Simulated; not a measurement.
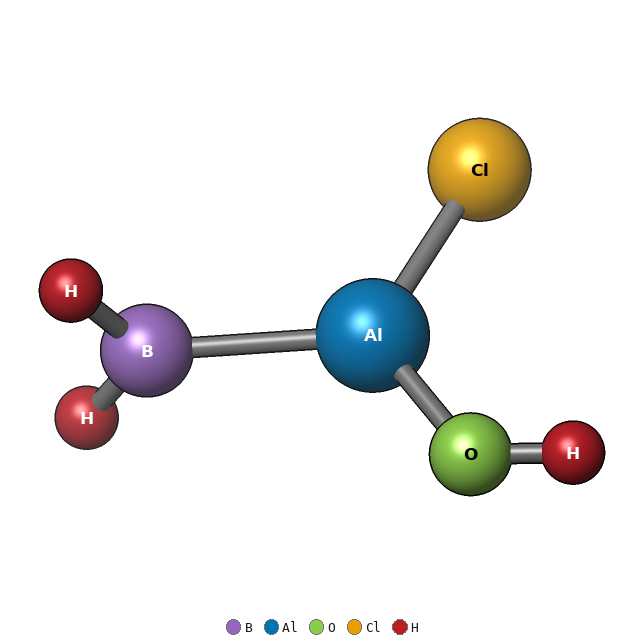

Computed geometry: PBE0-D4/def2-TZVP optimisation. No frequency run is at hand to confirm it as a minimum. Properties computed with RKS PBE0-D4/def2-TZVPP.

### Estimate the HOMO–LUMO gap.

5.56 eV.

### Estimate the HOMO energy (Kohn–Sham orbital).

−8.18 eV.

### Estimate the dispersion correction.

−10.5 kJ/mol.

Run time: the PBE0-D4/def2-TZVPP run behind this (7 atoms in its input) took 3.1 s (wall time) on 2 threads of Arm Neoverse V2. The host was shared, so the time is rough. The program was a development build.
